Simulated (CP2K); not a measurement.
# GaNH3 (SMILES [NH2][GaH]) at PM6

What is the vertical ionisation energy of GaNH3 at PM6? 

The calculation is run with CP2K 2026.2.

8 further runs of the same task are left out: 7 that didn't finish, 1 set aside as unsound or not needed. Runs told in other sessions of the task aren't counted.

## 1. The structure to begin with

GaNH3 has 5 atoms, charge 0, and is taken as a doublet. SMILES: `[NH2][GaH]`. The coordinates come from a PBE0-D4/def2-TZVP relaxation. This is one conformer, not always the lowest.

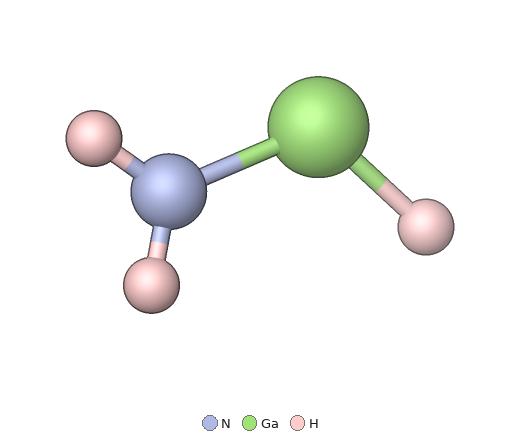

Viewed from a chosen angle; nitrogen light blue, gallium green, hydrogen pink.

## 2. A single-point energy at PM6

Input file molecule.pdb:

```
HETATM    1 N    MOL A   1      -0.212  -0.684   0.065  1.00  0.00           N
HETATM    2 Ga   MOL A   1       0.816   0.783   0.417  1.00  0.00          GA
HETATM    3 H    MOL A   1      -0.947  -0.701  -0.625  1.00  0.00           H
HETATM    4 H    MOL A   1      -0.115  -1.569   0.532  1.00  0.00           H
HETATM    5 H    MOL A   1       0.508   2.098  -0.430  1.00  0.00           H
END
```

Input file qs.inp:

```
&GLOBAL
   PROJECT_NAME qs
   RUN_TYPE ENERGY
   PRINT_LEVEL MEDIUM
&END GLOBAL
&FORCE_EVAL
   METHOD QS
   &DFT
      MULTIPLICITY 2
      UNRESTRICTED_KOHN_SHAM T
      ! Quickstep
      &QS
         METHOD PM6
         EPS_DEFAULT 1.0E-10
         &SE
            &COULOMB
               CUTOFF [angstrom] 50
               RC_RANGE [angstrom] 0
            &END COULOMB
            &EXCHANGE
               CUTOFF [angstrom] 50
               RC_RANGE [angstrom] 0
            &END EXCHANGE
         &END SE
      &END QS
      &POISSON
         PERIODIC NONE
         POISSON_SOLVER ANALYTIC
      &END POISSON
      ! self-consistent field
      &SCF
         SCF_GUESS ATOMIC
         EPS_SCF 1.0E-06
         MAX_SCF 150
         ADDED_MOS 8
         &DIAGONALIZATION
            ALGORITHM STANDARD
         &END DIAGONALIZATION
         &MIXING
            METHOD DIRECT_P_MIXING
            ALPHA 0.4
         &END MIXING
      &END SCF
      &PRINT
         &MOMENTS
            PERIODIC F
            REFERENCE COM
            MAX_MOMENT 1
         &END MOMENTS
         &MO ON
            ENERGIES T
            OCCUPATION_NUMBERS T
            NDIGITS 6
            &EACH
               QS_SCF 0
            &END EACH
            ADD_LAST NUMERIC
         &END MO
         &HIRSHFELD OFF
         &END HIRSHFELD
      &END PRINT
   &END DFT
   &SUBSYS
      &CELL
         ABC 9.8 11.7 9.2
         PERIODIC NONE
      &END CELL
      &TOPOLOGY
         COORD_FILE_NAME molecule.pdb
         COORD_FILE_FORMAT PDB
         CONN_FILE_FORMAT OFF
         &CENTER_COORDINATES
         &END CENTER_COORDINATES
      &END TOPOLOGY
   &END SUBSYS
&END FORCE_EVAL
```

The run is started by

```
$ OMP_NUM_THREADS=1 cp2k.psmp qs.inp > qs.out
```

What it wrote, cut to the lines that bear on the results:

```text
CP2K| version string:                                       CP2K version 2026.2
[...]
 GLOBAL| Method name                                                        CP2K
[...]
 GLOBAL| Run type                                                         ENERGY
[...]
 *** WARNING in qs_environment.F:2191 :: More ADDED_MOs requested for beta ***
 *** spin than available.                                                  ***
 *** WARNING in qs_environment.F:2210 :: More added MOs requested than     ***
 *** available. The full set of unoccupied MOs will be used. Use           ***
 *** 'ADDED_MOS -1' to always use all available MOs and to get rid of this ***
[...]
                             - Atoms:                                          5
[...]
                             - Spherical basis functions:                     11
[...]
 Number of electrons:                                                          6
[...]
     1 P_Mix/Diag. 0.40E+00    0.0     0.54254783        -7.3057773868 -7.31E+00
[...]
    19 DIIS/Diag.  0.28E-06    0.0     0.00000097       -10.2323354908 -2.61E-11
  *** SCF run converged in    19 steps ***
  Core-core repulsion energy [eV]:                            307.01243212875499
  Core Hamiltonian energy [eV]:                              -440.91020925699240
  Two-electron integral energy [eV]:                         -289.07646331948553
  Electronic energy [eV]:                                    -585.44844091673519
  Total energy [eV]:                                         -278.43600878798020
  Atomic reference energy [eV]:                               280.39316122359128
  Heat of formation [kcal/mol]:                                45.13301093160714
[...]
 SE_DIPOLE| Moment [Debye]          1.12060996       0.66407928       0.78094961
 SE_DIPOLE| Derivative [a.u.]       0.00000000       0.00000000       0.00000000
 ENERGY| Total FORCE_EVAL ( QS ) energy [hartree]            -10.232335490754322
[...]
```

Run time: 0.28 s. Hardware: 1 thread of Arm Neoverse V1, shared host.

## 3. The singlet cation

molecule.pdb is that of step 2.

Input file gas.inp:

```
&GLOBAL
   PROJECT gas
   RUN_TYPE ENERGY
   PRINT_LEVEL MEDIUM
&END GLOBAL
&FORCE_EVAL
   METHOD Quickstep
   &DFT
      CHARGE 1
      ! Quickstep
      &QS
         METHOD PM6
         EPS_DEFAULT 1.0E-10
         &SE
            &COULOMB
               CUTOFF [angstrom] 50
               RC_RANGE [angstrom] 0
            &END COULOMB
            &EXCHANGE
               CUTOFF [angstrom] 50
               RC_RANGE [angstrom] 0
            &END EXCHANGE
         &END SE
      &END QS
      ! no periodic images
      &POISSON
         PERIODIC NONE
         POISSON_SOLVER ANALYTIC
      &END POISSON
      &SCF
         SCF_GUESS ATOMIC
         EPS_SCF 1.0E-06
         MAX_SCF 150
         ADDED_MOS 8
         &DIAGONALIZATION
            ALGORITHM STANDARD
         &END DIAGONALIZATION
         &MIXING
            METHOD DIRECT_P_MIXING
            ALPHA 0.4
         &END MIXING
      &END SCF
      &PRINT
         &MOMENTS
            PERIODIC F
            REFERENCE COM
            MAX_MOMENT 1
         &END MOMENTS
         &MO ON
            ENERGIES T
            OCCUPATION_NUMBERS T
            NDIGITS 6
            &EACH
               QS_SCF 0
            &END EACH
            ADD_LAST NUMERIC
         &END MO
         &HIRSHFELD OFF
         &END HIRSHFELD
      &END PRINT
   &END DFT
   ! structure
   &SUBSYS
      ! vacuum box
      &CELL
         ABC 9.8 11.7 9.2
         PERIODIC NONE
      &END CELL
      &TOPOLOGY
         COORD_FILE_NAME molecule.pdb
         COORD_FILE_FORMAT PDB
         CONN_FILE_FORMAT OFF
         &CENTER_COORDINATES
         &END CENTER_COORDINATES
      &END TOPOLOGY
   &END SUBSYS
&END FORCE_EVAL
```

The run is started by

```
$ OMP_NUM_THREADS=1 cp2k.psmp -i gas.inp > gas.out 2>&1
```

What it wrote, cut to the lines that bear on the results:

```text
CP2K| version string:                                       CP2K version 2026.2
[...]
 GLOBAL| Method name                                                        CP2K
[...]
 GLOBAL| Run type                                                         ENERGY
[...]
 *** WARNING in qs_environment.F:2210 :: More added MOs requested than     ***
 *** available. The full set of unoccupied MOs will be used. Use           ***
 *** 'ADDED_MOS -1' to always use all available MOs and to get rid of this ***
[...]
                             - Atoms:                                          5
[...]
                             - Spherical basis functions:                     11
[...]
 Number of electrons:                                                         10
[...]
     1 P_Mix/Diag. 0.40E+00    0.0     0.83283936        -6.9235092415 -6.92E+00
[...]
    15 DIIS/Diag.  0.19E-06    0.0     0.00000040        -9.9145007291 -8.49E-12
  *** SCF run converged in    15 steps ***
  Core-core repulsion energy [eV]:                            307.01243212875499
  Core Hamiltonian energy [eV]:                              -420.08061865372935
  Two-electron integral energy [eV]:                         -313.43819711883123
  Electronic energy [eV]:                                    -576.79971721314496
  Total energy [eV]:                                         -269.78728508438996
  Atomic reference energy [eV]:                               280.39316122359128
  Heat of formation [kcal/mol]:                               244.57733338506438
[...]
 SE_DIPOLE| Moment [Debye]          0.34553669      -0.07336038       0.35810988
 SE_DIPOLE| Derivative [a.u.]       0.00000000       0.00000000       0.00000000
 ENERGY| Total FORCE_EVAL ( QS ) energy [hartree]             -9.914500729053792
[...]
```

Run time: 0.26 s. Hardware: 1 thread of Arm Neoverse V1, shared host.

## 4. Summary of results

At PM6:

```
                                          quantity           value
                       doublet GaNH3: total energy    -10.23234 Eh
                      doublet GaNH3: dipole moment          1.52 D
 doublet GaNH3: HOMO energy (highest over α and β)        -8.82 eV
  doublet GaNH3: LUMO energy (lowest over α and β)        -0.94 eV
                  doublet GaNH3: heat of formation   45.1 kcal/mol
                      singlet cation: total energy     -9.91450 Eh
                       singlet cation: HOMO energy       -16.13 eV
                       singlet cation: LUMO energy        -8.47 eV
                     singlet cation: HOMO–LUMO gap         7.66 eV
                 singlet cation: heat of formation  244.6 kcal/mol
vertical ionisation energy (to the singlet cation)        8.649 eV
```

The vertical ionisation energy comes to 8.65 eV (834 kJ/mol). Only the singlet of the ionised species was computed; a triplet could lie lower.
